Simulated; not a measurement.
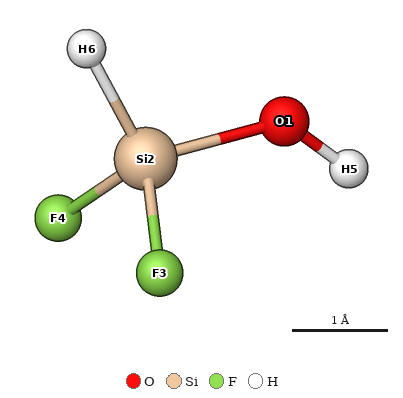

Fig. 1: The structure as given in the input (ball-and-stick view, seen at a tilt; atoms are numbered from 1 in the order of the input). Bond lengths as drawn: F–Si 1.61 Å, H–O 0.96 Å, H–Si 1.45 Å and O–Si 1.63 Å.

Geometry relaxation of SiH2OF2 (charge +1)

SiH2OF2, charge +1, multiplicity 2, computed with HF/3-21G, UHF.

The geometry was optimised with HF/3-21G. Figures and captions count atoms from 1; the log counts them from 0 in places.

**Output**
```
The last accepted step is kept in runs//last_step.txt (removed where the run ends without a failure and the disk answers)
Functional definition: HF
  name "HF"
  exchange = exact_x
  correlation = 0
481 factors; integrals over basis functions are off by at most 2.2e-4 eV
mean field evaluation 1: about -15244.1011 eV, gradient 4.5e1 eV
mean field evaluation 2: about -15244.1060 eV, gradient 4.5e1 eV
mean field evaluation 4: about -15251.2288 eV, gradient 2.5e0 eV
mean field evaluation 8: about -15251.3331 eV, gradient 1.7e-1 eV
mean field evaluation 16: about -15252.3657 eV, gradient 1.2e1 eV
mean field evaluation 32: about -15253.4267 eV, gradient 6.4e-1 eV
mean field evaluation 64: about -15253.2180 eV, gradient 7.9e-1 eV
mean field evaluation 96: about -15251.3277 eV, gradient 1.1e-1 eV
mean field -15253.61253985 eV, -560.5599215697 hartree, gradient 8.6e-6 eV, S^2 0.753805; 3 other end points of the search recorded, 0 dependent functions left out
the calculation of the forces begins
reference -15253.61253985 eV, -560.5599215697 hartree; 21, 20 occupied and 23, 24 virtual orbitals, 481 factors
relax step   1: F+E_penalty+E_count = -15253.61253985 eV  Δ(F+E_penalty+E_count) = +0.000e0 eV  max|allowed force component| = 8.554e0 eV/Å  Δτ_max = 0.0000 Å  (249 SCF iters, accepted)
these checks for a lower state are left out or cut short: starts, cluster_reference, orbital_swaps, neighbouring_geometries, increment
481 factors; integrals over basis functions are off by at most 2.3e-4 eV
mean field -15254.48492846 eV, -560.5919812598 hartree, gradient 7.3e-6 eV, S^2 0.754114; 0 other end points of the search recorded, 0 dependent functions left out
the calculation of the forces begins
reference -15254.48492846 eV, -560.5919812598 hartree; 21, 20 occupied and 23, 24 virtual orbitals, 481 factors
relax step   2: F+E_penalty+E_count = -15254.48492846 eV  Δ(F+E_penalty+E_count) = -8.724e-1 eV  max|allowed force component| = 4.682e0 eV/Å  Δτ_max = 0.1002 Å  (37 SCF iters, accepted)
these checks for a lower state are left out or cut short: starts, cluster_reference, orbital_swaps, neighbouring_geometries, increment
481 factors; integrals over basis functions are off by at most 2.2e-4 eV
mean field -15254.91582874 eV, -560.6078165530 hartree, gradient 7.6e-6 eV, S^2 0.754254; 0 other end points of the search recorded, 0 dependent functions left out
the calculation of the forces begins
reference -15254.91582874 eV, -560.6078165530 hartree; 21, 20 occupied and 23, 24 virtual orbitals, 481 factors
relax step   3: F+E_penalty+E_count = -15254.91582874 eV  Δ(F+E_penalty+E_count) = -4.309e-1 eV  max|allowed force component| = 7.012e-1 eV/Å  Δτ_max = 0.1585 Å  (39 SCF iters, accepted)
these checks for a lower state are left out or cut short: starts, cluster_reference, orbital_swaps, neighbouring_geometries, increment
481 factors; integrals over basis functions are off by at most 2.3e-4 eV
mean field evaluation 128: about -15254.9341 eV, gradient 1.0e-5 eV
mean field -15254.93411366 eV, -560.6084885114 hartree, gradient 6.7e-6 eV, S^2 0.754450; 0 other end points of the search recorded, 0 dependent functions left out
the calculation of the forces begins
reference -15254.93411366 eV, -560.6084885114 hartree; 21, 20 occupied and 23, 24 virtual orbitals, 481 factors
relax step   4: F+E_penalty+E_count = -15254.93411366 eV  Δ(F+E_penalty+E_count) = -1.828e-2 eV  max|allowed force component| = 8.642e-2 eV/Å  Δτ_max = 0.0512 Å  (32 SCF iters, accepted)
these checks for a lower state are left out or cut short: starts, cluster_reference, orbital_swaps, neighbouring_geometries, increment
481 factors; integrals over basis functions are off by at most 2.3e-4 eV
mean field -15254.93480195 eV, -560.6085138055 hartree, gradient 7.7e-6 eV, S^2 0.754455; 0 other end points of the search recorded, 0 dependent functions left out
the calculation of the forces begins
reference -15254.93480195 eV, -560.6085138055 hartree; 21, 20 occupied and 23, 24 virtual orbitals, 481 factors
relax step   5: F+E_penalty+E_count = -15254.93480195 eV  Δ(F+E_penalty+E_count) = -6.883e-4 eV  max|allowed force component| = 5.368e-2 eV/Å  Δτ_max = 0.0092 Å  (32 SCF iters, accepted)
these checks for a lower state are left out or cut short: starts, cluster_reference, orbital_swaps, neighbouring_geometries, increment
481 factors; integrals over basis functions are off by at most 2.3e-4 eV
mean field -15254.93509838 eV, -560.6085246992 hartree, gradient 1.0e-5 eV, S^2 0.754459; 0 other end points of the search recorded, 0 dependent functions left out
the calculation of the forces begins
reference -15254.93509838 eV, -560.6085246992 hartree; 21, 20 occupied and 23, 24 virtual orbitals, 481 factors
relax step   6: F+E_penalty+E_count = -15254.93509838 eV  Δ(F+E_penalty+E_count) = -2.964e-4 eV  max|allowed force component| = 3.783e-2 eV/Å  Δτ_max = 0.0079 Å  (30 SCF iters, accepted)
these checks for a lower state are left out or cut short: starts, cluster_reference, orbital_swaps, neighbouring_geometries, increment
481 factors; integrals over basis functions are off by at most 2.3e-4 eV
mean field -15254.93514069 eV, -560.6085262540 hartree, gradient 8.3e-6 eV, S^2 0.754465; 0 other end points of the search recorded, 0 dependent functions left out
the calculation of the forces begins
reference -15254.93514069 eV, -560.6085262540 hartree; 21, 20 occupied and 23, 24 virtual orbitals, 481 factors
relax step   7: F+E_penalty+E_count = -15254.93514069 eV  Δ(F+E_penalty+E_count) = -4.231e-5 eV  max|allowed force component| = 3.161e-3 eV/Å  Δτ_max = 0.0025 Å  (36 SCF iters, accepted)
481 factors; integrals over basis functions are off by at most 2.3e-4 eV
mean field evaluation 160: about -15250.2188 eV, gradient 3.8e1 eV
mean field evaluation 192: about -15252.8368 eV, gradient 1.6e1 eV
```

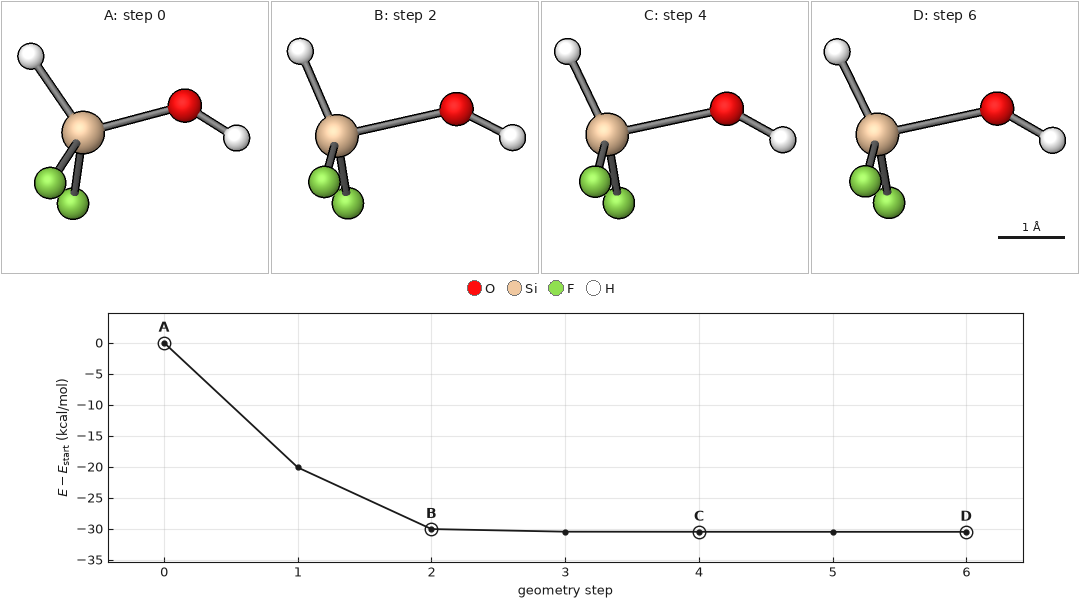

Fig. 2: Frames of the relaxation (ball-and-stick view, seen at a tilt) above the curves, on which the letters mark them (the first geometry is step 0 here and step 1 in the log).

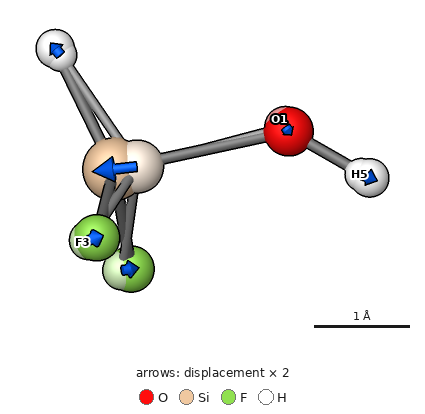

Fig. 3: Start (faint) and end (solid) with the displacements as blue arrows, magnified 2 times (ball-and-stick view, seen at a tilt). The two geometries are laid on each other by the best rigid fit. The atom that moves furthest after the best rigid fit is Si2 (0.25 Å). By element the largest moves are Si 0.25 Å, F 0.10 Å, H 0.10 Å, O 0.06 Å. Among the contacts that change: O1–Si2 1.625 → 1.893 Å, O1–H5 0.956 → 0.999 Å, Si2–F3 1.611 → 1.587 Å, Si2–H6 1.447 → 1.434 Å. Among the angles that change: O1–Si2–F3 109.9° → 96.4°, F3–Si2–H6 111.3° → 120.4°, F3–Si2–F4 103.8° → 111.5°. The energy falls by 30.5 kcal/mol in 6 geometry steps. The largest force component goes from 8.6 to 0.0032 eV/Å. (Atoms are counted from 1 in the order of the input.)

```
mean field -15254.93514069 eV, -560.6085262540 hartree, gradient 8.3e-6 eV, S^2 0.754465; 3 other end points of the search recorded, 0 dependent functions left out
the calculation of the forces begins
reference -15254.93514069 eV, -560.6085262540 hartree; 21, 20 occupied and 23, 24 virtual orbitals, 481 factors
Total energy: -15254.93514069 eV, -560.6085262540 hartree
Atom 0 at    -0.038494     1.090041    -0.636486 Å, force     0.000865    -0.001815     0.002267 eV/Å
Atom 1 at     0.177984    -0.429695     0.471204 Å, force    -0.000560     0.003161    -0.002460 eV/Å
Atom 2 at     0.760819    -1.385221    -0.653233 Å, force    -0.000661    -0.000435     0.000686 eV/Å
Atom 3 at    -1.367830    -0.692929     0.712559 Å, force     0.000613    -0.000839    -0.000136 eV/Å
Atom 4 at    -0.504428     1.333096    -1.486035 Å, force    -0.000154    -0.000060    -0.000200 eV/Å
Atom 5 at     1.014049     0.020809     1.545892 Å, force    -0.000102    -0.000011    -0.000157 eV/Å
Dipole moment:     0.206763     0.881931    -0.124876 e Å
```

**Trajectory as extended XYZ (Å, eV, eV/Å), 7 frames, from step=1 to step=7**
```
6
Properties=species:S:1:pos:R:3:forces:R:3 step=1 energy=-15253.61254
O    -0.0051    1.0981   -0.5885   -0.1916   4.4246  -2.5412
Si    0.1361   -0.2465    0.3131    1.3055  -8.5535   6.3703
F     0.7348   -1.4463   -0.5793   -0.2580   1.2779  -0.4630
F    -1.3232   -0.7770    0.7412    0.2383   1.1165  -0.7814
H    -0.4638    1.2964   -1.4040   -1.0343   1.1429  -2.1916
H     0.9633    0.0115    1.4715   -0.0599   0.5915  -0.3932
6
Properties=species:S:1:pos:R:3:forces:R:3 step=2 energy=-15254.48493
O    -0.0100    1.0890   -0.5916   -0.5365   2.2811  -1.9923
Si    0.1580   -0.3157    0.3822    0.4115  -4.6815   3.0143
F     0.7258   -1.4402   -0.6147   -0.1096   0.9931  -0.0012
F    -1.3477   -0.7658    0.7157    0.4595   0.8081  -0.3663
H    -0.4774    1.3218   -1.4381   -0.1377   0.3801  -0.4073
H     0.9934    0.0470    1.5005   -0.0873   0.2191  -0.2471
6
Properties=species:S:1:pos:R:3:forces:R:3 step=3 energy=-15254.91583
O    -0.0408    1.0790   -0.6344    0.2739  -0.1825   0.5195
Si    0.1668   -0.4509    0.4646    0.5151   0.7012   0.4474
F     0.7555   -1.4009   -0.6422    0.2166  -0.4150  -0.4496
F    -1.3635   -0.7118    0.7174   -0.6270  -0.1406   0.0917
H    -0.4823    1.3617   -1.4660   -0.3185   0.1820  -0.5887
H     1.0064    0.0591    1.5145   -0.0603  -0.1451  -0.0204
6
Properties=species:S:1:pos:R:3:forces:R:3 step=4 energy=-15254.93411
O    -0.0433    1.0884   -0.6432    0.0458  -0.0294   0.0864
Si    0.1787   -0.4289    0.4719    0.0146   0.0143   0.0156
F     0.7565   -1.3925   -0.6469    0.0509  -0.0030  -0.0390
F    -1.3642   -0.7028    0.7138   -0.0504   0.0300   0.0260
H    -0.5018    1.3496   -1.4903   -0.0253  -0.0162  -0.0313
H     1.0163    0.0222    1.5486   -0.0356   0.0043  -0.0577
6
Properties=species:S:1:pos:R:3:forces:R:3 step=5 energy=-15254.93480
O    -0.0399    1.0854   -0.6364   -0.0022   0.0308  -0.0190
Si    0.1781   -0.4324    0.4728   -0.0360  -0.0048  -0.0537
F     0.7583   -1.3896   -0.6525    0.0091   0.0134   0.0329
F    -1.3682   -0.6980    0.7119    0.0307   0.0063   0.0191
H    -0.5010    1.3420   -1.4851    0.0060  -0.0224   0.0208
H     1.0148    0.0287    1.5431   -0.0076  -0.0232  -0.0001
6
Properties=species:S:1:pos:R:3:forces:R:3 step=6 energy=-15254.93510
O    -0.0390    1.0892   -0.6369    0.0029   0.0027   0.0031
Si    0.1772   -0.4298    0.4700    0.0267   0.0073   0.0378
F     0.7619   -1.3863   -0.6523   -0.0053  -0.0063  -0.0135
F    -1.3678   -0.6936    0.7142   -0.0124  -0.0040  -0.0089
H    -0.5036    1.3355   -1.4860   -0.0056   0.0014  -0.0094
H     1.0135    0.0211    1.5449   -0.0063  -0.0011  -0.0092
6
Properties=species:S:1:pos:R:3:forces:R:3 step=7 energy=-15254.93514
O    -0.0385    1.0900   -0.6365    0.0009  -0.0018   0.0023
Si    0.1780   -0.4297    0.4712   -0.0006   0.0032  -0.0025
F     0.7608   -1.3852   -0.6532   -0.0007  -0.0004   0.0007
F    -1.3678   -0.6929    0.7126    0.0006  -0.0008  -0.0001
H    -0.5044    1.3331   -1.4860   -0.0002  -0.0001  -0.0002
H     1.0140    0.0208    1.5459   -0.0001   0.0000  -0.0002
```

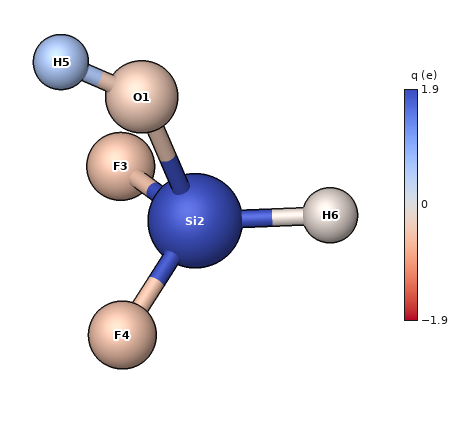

Fig. 4: Mulliken charges, as the colour of each atom (ball-and-stick view, seen at a tilt; atoms are numbered from 1 in the order of the input; Mulliken charges depend strongly on the basis). By element: O −0.37, Si +1.84, F −0.46 and H −0.11 to +0.56 e.

This output came from the following input.

**The input**
```yaml
crystal:
  periodic: [false, false, false]
  atoms:
    - {symbol: O, position_ang: [-0.005098, 1.098053, -0.588544]}
    - {symbol: Si, position_ang: [0.136148, -0.246500, 0.313141]}
    - {symbol: F, position_ang: [0.734802, -1.446319, -0.579295]}
    - {symbol: F, position_ang: [-1.323224, -0.776991, 0.741169]}
    - {symbol: H, position_ang: [-0.463787, 1.296391, -1.404042]}
    - {symbol: H, position_ang: [0.963259, 0.011467, 1.471471]}
basis:
  gaussian:
    orbitals: 3-21G.json
relax: {}
hamiltonian:
  xc: hf
magnetization:
  spin_polarized: true
  initial_magnetization: 1
total_charge: 1
```

Run as:
```bash
dft run in.yaml --threads 1 --pin off --max-ram 3480MiB --events-out events.jsonl --progress --plain --runs-dir runs
```

**Summary**

- outcome: converged
- total energy: −560.608526 hartree
- basis functions: 44
- largest force: 0.004 eV/Å
- ⟨S²⟩: 0.754
- SCF solution under orbital rotations: stable
- hardware: 1 thread of Arm Neoverse V1, 24 GiB of memory available, shared host
- wall time: 6.9 s
- peak memory: 0.094 GiB
